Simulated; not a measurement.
## Geometry relaxation, with input and output: SiH6S

System: SiH6S.
Method: RKS B3LYP/def2-SVP.

The input holds or restrains some coordinates. It belongs to a series of runs on one base structure; here: pulled along the bonds that form and break, towards end B. Figures and captions count atoms from 1; the log counts them from 0 in places.

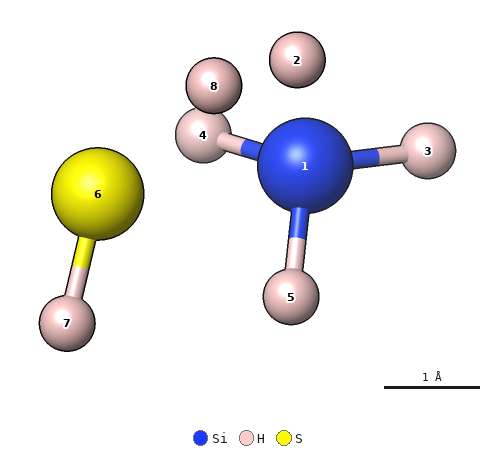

*The structure as given in the input (ball-and-stick view, seen at an oblique angle; atoms are numbered from 1 in the order of the input).*

## Summary

| quantity | value |
| --- | --- |
| outcome | converged under the restraints of the input |
| total energy | −18805.5793 eV |
| mean-field energy | −18805.5793 eV |
| largest force (length of the vector) at the end, held atoms and coordinates included | 1.743 eV/Å |
| hardware | 1 thread of Arm Neoverse V1, 24 GiB of memory available, shared host |
| wall time | 29 s |
| peak memory | 0.12 GiB |

## The input
```yaml
crystal:
  periodic: [false, false, false]
  atoms:
    - { symbol: Si, position_ang: [0.0, 0.0, 0.0] }
    - { symbol: H, position_ang: [0.0, 0.0, 1.81] }
    - { symbol: H, position_ang: [1.3768, 0.0, -0.4862] }
    - { symbol: H, position_ang: [-0.6877, 1.1914, -0.4862] }
    - { symbol: H, position_ang: [-0.6877, -1.1914, -0.4862] }
    - { symbol: S, position_ang: [-2.3345, 0.0, 0.7757] }
    - { symbol: H, position_ang: [-3.0901, -0.8728, -0.0163] }
    - { symbol: H, position_ang: [-0.9511, 0.0, 1.8802] }
basis:
  gaussian: { orbitals: def2-SVP }
hamiltonian:
  xc: b3lyp
relax:
  f_tol: 0.15
  max_steps: 25
  restrain:
    - { distance: [0, 5], at: 2.16, k: 30.0 }
    - { distance: [7, 1], at: 0.66, k: 30.0 }
    - { distance: [0, 1], at: 2.66, k: 30.0 }
    - { distance: [7, 5], at: 2.6, k: 30.0 }
```

Command:
```bash
dft run input.yaml --threads 1 --pin off --max-ram 2048MiB --backend cpu --events-out ev --progress --plain --runs-dir out
```

## Log
```
The last accepted step is kept in [file] (removed where the run ends without a failure and the disk answers)
Engine: dft, aarch64-unknown-linux-gnu
Functional definition: B3LYP
  parameter a0 = 0.2
  parameter ax = 0.72
  parameter ac = 0.81
  exchange = (1 - a0 - ax)*slater_x + ax*b88_x + a0*exact_x
  correlation = (1 - ac)*vwn_rpa_c + ac*lyp_c
678 factors; integrals over basis functions are off by at most 5.2e-4 eV
mean field evaluation 1: about -18800.4495 eV, gradient 1.8e1 eV
mean field evaluation 2: about -18798.2216 eV, gradient 3.0e1 eV
mean field evaluation 4: about -18801.5467 eV, gradient 1.3e0 eV
mean field evaluation 8: about -18801.5518 eV, gradient 1.2e-2 eV
mean field -18801.55179377 eV, -690.9442842715 hartree, gradient 6.1e-5 eV, S^2 0.000000; 0 other end points of the search recorded, 0 dependent functions left out
the calculation of the forces begins
reference -18801.55202134 eV, -690.9442926345 hartree; 18, 18 occupied and 48, 48 virtual orbitals, 678 factors
relax step   1: F+E_penalty+E_count = -18801.55179377 eV  Δ(F+E_penalty+E_count) = +0.000e0 eV  max|allowed force component| = 2.728e0 eV/Å  E_restraint = 23.80904665 eV  max|allowed force component, restraints' pulls added| = 2.789e1 eV/Å  Δτ_max = 0.0000 Å  (24 SCF iters, accepted)
  distance Si 0 - S 5 = 2.4600 Å
  distance H 7 - H 1 = 0.9537 Å
  distance Si 0 - H 1 = 1.8100 Å
  distance H 7 - S 5 = 1.7702 Å
these checks for a lower state are left out or cut short: starts, cluster_reference, orbital_swaps, neighbouring_geometries, increment
678 factors; integrals over basis functions are off by at most 7.1e-4 eV
mean field evaluation 16: about -18801.7916 eV, gradient 2.3e0 eV
mean field -18801.83460900 eV, -690.9546775394 hartree, gradient 2.8e-5 eV, S^2 0.000000; 0 other end points of the search recorded, 0 dependent functions left out
[... from here on the field's lines of each further geometry are left out, up to the last ...]
relax step   2: F+E_penalty+E_count = -18801.83460900 eV  Δ(F+E_penalty+E_count) = -2.828e-1 eV  max|allowed force component| = 1.757e0 eV/Å  E_restraint = 9.34777907 eV  max|allowed force component, restraints' pulls added| = 1.586e1 eV/Å  Δτ_max = 0.1948 Å  (33 SCF iters, accepted)
relax step   3: F+E_penalty+E_count = -18802.17198503 eV  Δ(F+E_penalty+E_count) = -3.374e-1 eV  max|allowed force component| = 4.232e0 eV/Å  E_restraint = 1.94266127 eV  max|allowed force component, restraints' pulls added| = 6.903e0 eV/Å  Δτ_max = 0.1946 Å  (29 SCF iters, accepted)
relax step   4: F+E_penalty+E_count = -18803.37726498 eV  Δ(F+E_penalty+E_count) = -1.205e0 eV  max|allowed force component| = 3.535e0 eV/Å  E_restraint = 0.09088252 eV  max|allowed force component, restraints' pulls added| = 2.789e0 eV/Å  Δτ_max = 0.1943 Å  (25 SCF iters, accepted)
relax step   5: F+E_penalty+E_count = -18804.15262356 eV  Δ(F+E_penalty+E_count) = -7.754e-1 eV  max|allowed force component| = 2.431e0 eV/Å  E_restraint = 0.05300378 eV  max|allowed force component, restraints' pulls added| = 1.074e0 eV/Å  Δτ_max = 0.1949 Å  (25 SCF iters, accepted)
relax step   6: F+E_penalty+E_count = -18804.81284791 eV  Δ(F+E_penalty+E_count) = -6.602e-1 eV  max|allowed force component| = 1.717e0 eV/Å  E_restraint = 0.07108744 eV  max|allowed force component, restraints' pulls added| = 1.076e0 eV/Å  Δτ_max = 0.2000 Å  (24 SCF iters, accepted)
relax step   7: F+E_penalty+E_count = -18805.19030078 eV  Δ(F+E_penalty+E_count) = -3.775e-1 eV  max|allowed force component| = 1.119e0 eV/Å  E_restraint = 0.08550154 eV  max|allowed force component, restraints' pulls added| = 1.137e0 eV/Å  Δτ_max = 0.1950 Å  (24 SCF iters, accepted)
relax step   8: F+E_penalty+E_count = -18805.38153832 eV  Δ(F+E_penalty+E_count) = -1.912e-1 eV  max|allowed force component| = 1.437e0 eV/Å  E_restraint = 0.06756101 eV  max|allowed force component, restraints' pulls added| = 4.876e-1 eV/Å  Δτ_max = 0.1998 Å  (21 SCF iters, accepted)
relax step   9: F+E_penalty+E_count = -18805.41692406 eV  Δ(F+E_penalty+E_count) = -3.539e-2 eV  max|allowed force component| = 1.447e0 eV/Å  E_restraint = 0.06318323 eV  max|allowed force component, restraints' pulls added| = 3.500e-1 eV/Å  Δτ_max = 0.1999 Å  (24 SCF iters, accepted)
relax step  10: F+E_penalty+E_count = -18805.45979480 eV  Δ(F+E_penalty+E_count) = -4.287e-2 eV  max|allowed force component| = 1.567e0 eV/Å  E_restraint = 0.06092363 eV  max|allowed force component, restraints' pulls added| = 1.588e-1 eV/Å  Δτ_max = 0.2000 Å  (21 SCF iters, accepted)
relax step  11: F+E_penalty+E_count = -18805.51105863 eV  Δ(F+E_penalty+E_count) = -5.126e-2 eV  max|allowed force component| = 1.466e0 eV/Å  E_restraint = 0.08099078 eV  max|allowed force component, restraints' pulls added| = 5.396e-1 eV/Å  Δτ_max = 0.1956 Å  (21 SCF iters, accepted)
relax step  12: F+E_penalty+E_count = -18805.55293940 eV  Δ(F+E_penalty+E_count) = -4.188e-2 eV  max|allowed force component| = 1.604e0 eV/Å  E_restraint = 0.06423696 eV  max|allowed force component, restraints' pulls added| = 2.548e-1 eV/Å  Δτ_max = 0.2000 Å  (21 SCF iters, accepted)
the calculation of the forces begins
reference -18805.57931237 eV, -691.0922928501 hartree; 18, 18 occupied and 48, 48 virtual orbitals, 678 factors
relax step  13: F+E_penalty+E_count = -18805.57908909 eV  Δ(F+E_penalty+E_count) = -2.615e-2 eV  max|allowed force component| = 1.689e0 eV/Å  E_restraint = 0.05476171 eV  max|allowed force component, restraints' pulls added| = 6.267e-2 eV/Å  Δτ_max = 0.2000 Å  (21 SCF iters, accepted)
  distance Si 0 - S 5 = 2.1617 Å
  distance H 7 - H 1 = 0.7187 Å
  distance Si 0 - H 1 = 2.6708 Å
  distance H 7 - S 5 = 2.6093 Å
678 factors; integrals over basis functions are off by at most 6.0e-4 eV
mean field evaluation 96: about -18805.5790 eV, gradient 3.1e-1 eV
```

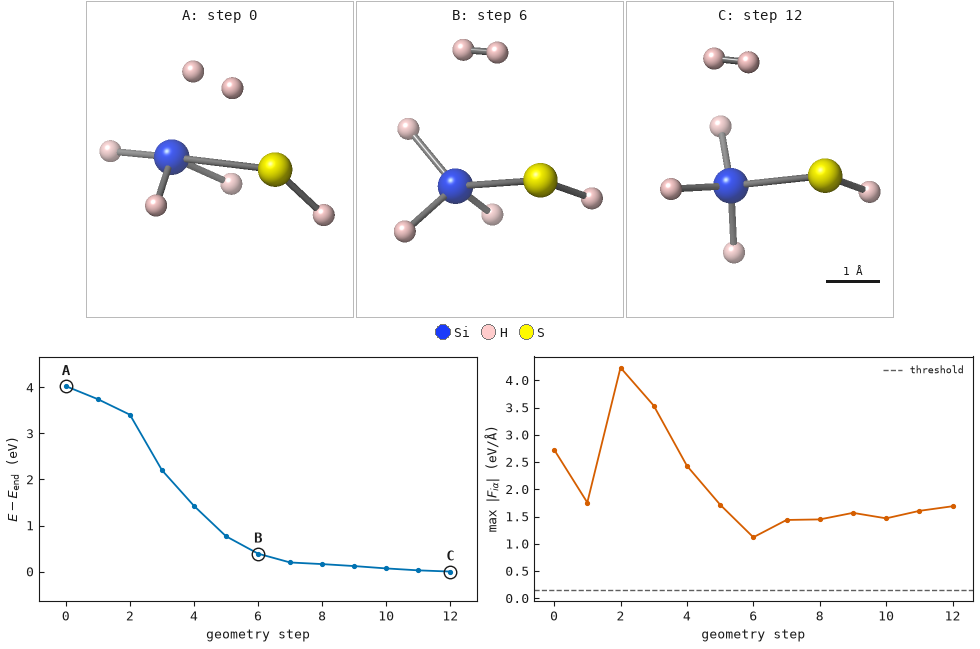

*Frames of the restrained relaxation (ball-and-stick view, seen at a tilt) above the curves, on which the letters mark them (the first geometry is step 0 here and step 1 in the log).*

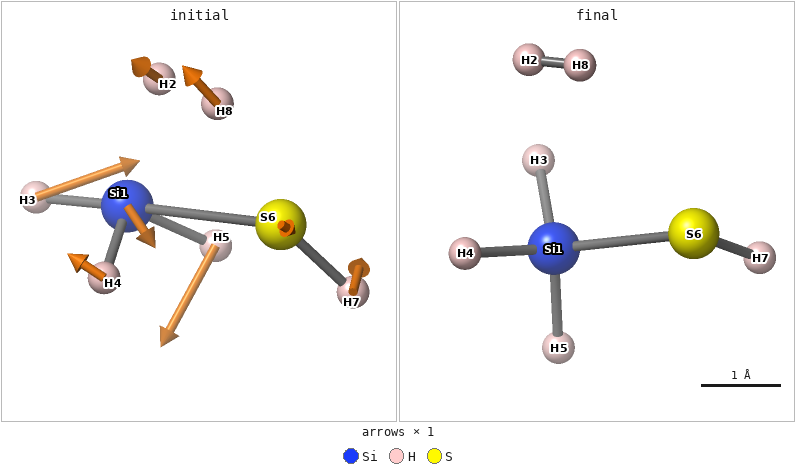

*Before (left) and after (right) the restrained relaxation, at one scale (ball-and-stick view, seen at a tilt). The orange arrows give the displacements, at true length.*

H5 moves most after the best rigid fit: 1.49 Å. By element the largest moves are H 1.49 Å, Si 0.66 Å, S 0.30 Å. Among the contacts that change: Si1–S6 2.460 → 2.162 Å, H2–H8 0.954 → 0.719 Å, S6–H7 1.400 → 1.353 Å, Si1–H3 1.460 → 1.489 Å. New bonds form: H2–H8 (0.95 → 0.72 Å). Among the angles that change: H3–Si1–S6 178.9° → 113.2°, H5–Si1–S6 70.0° → 109.3°, H4–Si1–S6 70.0° → 106.4°. Over 12 geometry steps the energy falls by 4.027 eV. The largest force component goes from 2.7 to 1.7 eV/Å. (Atoms are counted from 1 in the order of the input.)

```
mean field -18805.57908909 eV, -691.0922846446 hartree, gradient 4.4e-5 eV, S^2 0.000000; 1 other end points of the search recorded, 0 dependent functions left out
the calculation of the forces begins
reference -18805.57931237 eV, -691.0922928501 hartree; 18, 18 occupied and 48, 48 virtual orbitals, 678 factors
Total energy: -18805.57931237 eV, -691.0922928501 hartree
Atom 0 at    -0.541902    -0.128869    -0.384718 Å, force    -0.021996    -0.064061    -0.298573 eV/Å
Atom 1 at     0.187282     0.621410     2.072616 Å, force     1.688514     0.367324    -0.225111 eV/Å
Atom 2 at     0.510321    -0.954232     0.269478 Å, force     0.008011    -0.015710    -0.009221 eV/Å
Atom 3 at    -0.114589     1.294592    -0.437908 Å, force     0.003057    -0.026712     0.013693 eV/Å
Atom 4 at    -0.742626    -0.639932    -1.771621 Å, force    -0.002121     0.008024    -0.004875 eV/Å
Atom 5 at    -2.428637    -0.160713     0.669892 Å, force    -0.223741    -0.049033    -0.097721 eV/Å
Atom 6 at    -2.752737    -1.418220     0.290454 Å, force    -0.014594    -0.021773    -0.012877 eV/Å
Atom 7 at    -0.491411     0.513164     2.282806 Å, force    -1.437130    -0.198059     0.634684 eV/Å
Dipole moment:     0.091036    -0.166738    -0.099259 e Å
```

## Trajectory as extended XYZ (Å, eV, eV/Å), 13 frames, from step=1 to step=13
```
8
Properties=species:S:1:pos:R:3:forces:R:3 step=1 energy=-18801.55179
Si    0.0000    0.0000    0.0000   -1.5321   0.0704  -0.4423
H     0.0000    0.0000    1.8100    0.6404   0.1819  -0.5691
H     1.3768    0.0000   -0.4862    1.1943   0.1040   0.7135
H    -0.6877    1.1914   -0.4862    1.0092   0.8238  -0.5582
H    -0.6877   -1.1914   -0.4862    0.9770  -0.8969  -0.3915
S    -2.3345    0.0000    0.7757   -2.7281   0.8261   1.0146
H    -3.0901   -0.8728   -0.0163    0.7858  -0.0152   1.0347
H    -0.9511    0.0000    1.8802   -0.3466  -1.0940  -0.8016
8
Properties=species:S:1:pos:R:3:forces:R:3 step=2 energy=-18801.83461
Si   -0.0897    0.0009   -0.1421   -1.2471  -0.1907  -0.4863
H    -0.0125    0.0025    1.9980    1.1959   0.1623   0.3732
H     1.3794    0.0014   -0.4752    0.2156  -0.0472   1.3939
H    -0.6868    1.2197   -0.5054    0.4887   1.7565  -1.1931
H    -0.6871   -1.2204   -0.5027    0.4834  -1.7220  -1.3744
S    -2.3938    0.0292    0.6542   -1.1180   0.8050   1.4102
H    -3.0965   -0.8916   -0.0206    0.1653  -0.5324  -0.1852
H    -0.7874   -0.0145    1.9848   -0.1839  -0.2315   0.0617
8
Properties=species:S:1:pos:R:3:forces:R:3 step=3 energy=-18802.17199
Si   -0.2175   -0.0027   -0.2731    0.3782  -0.0799   0.2405
H     0.0265    0.0035    2.1634    4.2319   0.1685   0.6261
H     1.3585   -0.0019   -0.4321   -0.9465  -0.1320   1.2268
H    -0.6874    1.2674   -0.5404    0.2898   2.3453  -1.4083
H    -0.6877   -1.2684   -0.5473    0.0837  -2.3679  -1.8089
S    -2.4179    0.0503    0.5364   -0.3602   1.6037   1.6771
H    -3.0978   -0.9080   -0.0396   -0.1162  -1.4012  -0.5559
H    -0.6510   -0.0131    2.1236   -3.5607  -0.1365   0.0026
8
Properties=species:S:1:pos:R:3:forces:R:3 step=4 energy=-18803.37726
Si   -0.3634   -0.0058   -0.3062    0.2153   0.0659  -0.2703
H     0.1092    0.0091    2.3044    3.5351   0.1673   0.5395
H     1.2382   -0.0209   -0.3257   -1.1933  -0.1496   1.1299
H    -0.6392    1.3780   -0.6607    0.5853   0.6400  -1.0923
H    -0.6704   -1.3688   -0.7127    0.2436  -0.5316  -1.2665
S    -2.4473    0.1216    0.4761   -0.3495   0.8277   1.1273
H    -3.0281   -0.9643   -0.0249    0.1498  -0.8534  -0.0646
H    -0.5733   -0.0216    2.2407   -3.1863  -0.1662  -0.1030
8
Properties=species:S:1:pos:R:3:forces:R:3 step=5 energy=-18804.15262
Si   -0.4464    0.0066   -0.3095    0.5315   0.0576  -0.7573
H     0.1496    0.0130    2.3054    2.4306   0.1603   0.3104
H     1.1202   -0.0413   -0.1719   -1.0321  -0.0991   1.0740
H    -0.5616    1.4117   -0.7945    0.2729  -0.1392  -0.7995
H    -0.6397   -1.3707   -0.8549    0.0281   0.2621  -0.8485
S    -2.4674    0.1421    0.5246   -0.3266   0.1521   0.7364
H    -2.9748   -1.0001    0.0141    0.2535  -0.2303   0.1289
H    -0.5543   -0.0341    2.2777   -2.1580  -0.1634   0.1555
8
Properties=species:S:1:pos:R:3:forces:R:3 step=6 energy=-18804.81285
Si   -0.4645    0.0302   -0.3628    0.4800   0.0278  -0.6038
H     0.1118    0.0133    2.2572    1.7173   0.2165   0.0862
H     1.0443   -0.0545    0.0123   -1.0760  -0.0030   0.6744
H    -0.5159    1.3837   -0.9852    0.2065  -0.2185  -0.5638
H    -0.6374   -1.2900   -1.0379    0.0338   0.2893  -0.5761
S    -2.4385    0.1841    0.5594   -0.1281  -0.0596   0.3932
H    -2.8848   -1.0360    0.1756    0.1754  -0.0210   0.1214
H    -0.5894   -0.1036    2.3723   -1.4089  -0.2315   0.4684
8
Properties=species:S:1:pos:R:3:forces:R:3 step=7 energy=-18805.19030
Si   -0.4891    0.0396   -0.3898    0.3667   0.0050  -0.6212
H     0.1188    0.0090    2.2142    1.1190   0.1200   0.0978
H     0.9309   -0.0597    0.1708   -0.7970   0.0118   0.3525
H    -0.4760    1.3479   -1.1081    0.1287  -0.2162  -0.3109
H    -0.6315   -1.2326   -1.1596    0.0368   0.2545  -0.3389
S    -2.4081    0.1721    0.6165   -0.1837  -0.1037   0.1961
H    -2.8504   -1.0430    0.2062    0.1351   0.0624   0.0948
H    -0.5689   -0.1062    2.4408   -0.8056  -0.1337   0.5298
8
Properties=species:S:1:pos:R:3:forces:R:3 step=8 energy=-18805.38154
Si   -0.5099    0.0452   -0.4157    0.1117   0.0374  -0.6682
H     0.1130    0.0017    2.1889    1.4369   0.1418  -0.0805
H     0.7947   -0.0831    0.3151   -0.3399  -0.0053   0.1016
H    -0.4170    1.3075   -1.2028    0.0479  -0.0542  -0.0610
H    -0.6224   -1.1521   -1.2969    0.0092   0.0688  -0.0956
S    -2.3917    0.1672    0.6506   -0.1458  -0.0105  -0.0271
H    -2.7943   -1.0687    0.2792    0.0183  -0.0231   0.0400
H    -0.5467   -0.0904    2.4726   -1.1382  -0.1550   0.7907
8
Properties=species:S:1:pos:R:3:forces:R:3 step=9 energy=-18805.41692
Si   -0.5135    0.0364   -0.4695   -0.1171  -0.2215  -0.4346
H     0.0356    0.0336    2.1476    1.4468  -0.0524  -0.4191
H     0.7037   -0.2453    0.3385    0.0082   0.0133   0.0025
H    -0.3343    1.3412   -1.1587    0.0071   0.0432   0.0233
H    -0.6656   -1.0629   -1.4704    0.0205   0.0977  -0.0084
S    -2.3388    0.0980    0.6914   -0.3440   0.0096  -0.2775
H    -2.7258   -1.1458    0.3258   -0.0061   0.0137  -0.0001
H    -0.5355    0.0720    2.5863   -1.0154   0.0964   1.1138
8
Properties=species:S:1:pos:R:3:forces:R:3 step=10 energy=-18805.45979
Si   -0.5332   -0.0070   -0.4467    0.0136  -0.0993  -0.4103
H     0.1093    0.1924    2.1454    1.5673   0.1106  -0.3266
H     0.6417   -0.4340    0.3621    0.0015  -0.0086  -0.0784
H    -0.2768    1.3589   -0.9871   -0.0086  -0.0264   0.0786
H    -0.6926   -0.9757   -1.5705   -0.0261   0.0593  -0.0165
S    -2.3814    0.0395    0.6751   -0.2671  -0.0668  -0.2404
H    -2.7240   -1.2188    0.3134   -0.0459   0.0095   0.0249
H    -0.5173    0.1719    2.4994   -1.2347   0.0217   0.9687
8
Properties=species:S:1:pos:R:3:forces:R:3 step=11 energy=-18805.51106
Si   -0.5325   -0.0533   -0.4351    0.1386   0.0216  -0.5744
H     0.1284    0.3215    2.1445    1.4665   0.1197  -0.2623
H     0.6272   -0.6261    0.3288   -0.1913   0.0602  -0.1608
H    -0.2188    1.3762   -0.8138   -0.0662  -0.3844   0.1661
H    -0.7359   -0.8795   -1.6816    0.0622   0.2064   0.2365
S    -2.3949   -0.0287    0.6640   -0.2406  -0.1030  -0.1869
H    -2.7279   -1.2954    0.3185   -0.0238   0.0277   0.0102
H    -0.5199    0.3125    2.4657   -1.1453   0.0518   0.7716
8
Properties=species:S:1:pos:R:3:forces:R:3 step=12 energy=-18805.55294
Si   -0.5382   -0.0870   -0.4135    0.0894  -0.0777  -0.4528
H     0.1649    0.4578    2.1132    1.6038   0.1963  -0.2359
H     0.5640   -0.7955    0.3113   -0.1070   0.0453  -0.1221
H    -0.1593    1.3510   -0.6245   -0.0708  -0.2510   0.1001
H    -0.7385   -0.7584   -1.7445    0.0448   0.1293   0.1811
S    -2.4169   -0.0960    0.6571   -0.2584  -0.0741  -0.1337
H    -2.7410   -1.3692    0.3248    0.0169   0.0372  -0.0123
H    -0.5092    0.4245    2.3671   -1.3186  -0.0053   0.6756
8
Properties=species:S:1:pos:R:3:forces:R:3 step=13 energy=-18805.57909
Si   -0.5419   -0.1289   -0.3847   -0.0220  -0.0641  -0.2986
H     0.1873    0.6214    2.0726    1.6885   0.3673  -0.2251
H     0.5103   -0.9542    0.2695    0.0080  -0.0157  -0.0092
H    -0.1146    1.2946   -0.4379    0.0031  -0.0267   0.0137
H    -0.7426   -0.6399   -1.7716   -0.0021   0.0080  -0.0049
S    -2.4286   -0.1607    0.6699   -0.2237  -0.0490  -0.0977
H    -2.7527   -1.4182    0.2905   -0.0146  -0.0218  -0.0129
H    -0.4914    0.5132    2.2828   -1.4371  -0.1981   0.6347
```
